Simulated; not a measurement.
# What passes: carbon nanotube (3, 3); a C-C pair replaced by N-N

The transmission of a carbon nanotube (3, 3); a C-C pair replaced by N-N, at zero bias (LDA). The grey steps count the channels that the perfect lead has open at each energy, the most that could pass. The atoms stand where they were built, without relaxation. Both spins are treated alike.

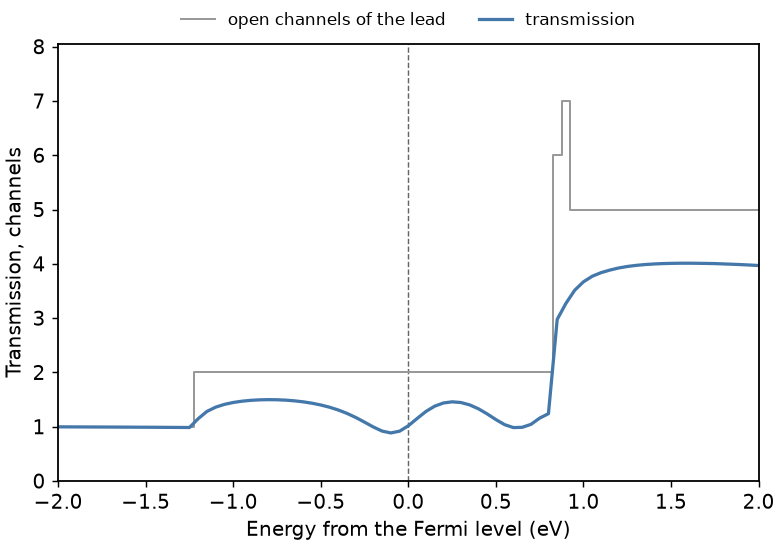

At the Fermi level the lead offers two channels for each spin, of which 1.02 get through. That makes a conductance of 1.02 G₀ (G₀ = 2e²/h). Within this window the smallest share passes near −0.1 eV: 0.89 of two channels. From −2.0 to −1.2 eV over 95 % of what the lead offers passes.

Values given without a source come from calculations.

The run (SCF and transmission, LDA, C71N, 144 atoms, k-mesh 1×1×3, cutoff 420 eV) took 1.6 h on 4 threads of Arm Neoverse V2, shared host.
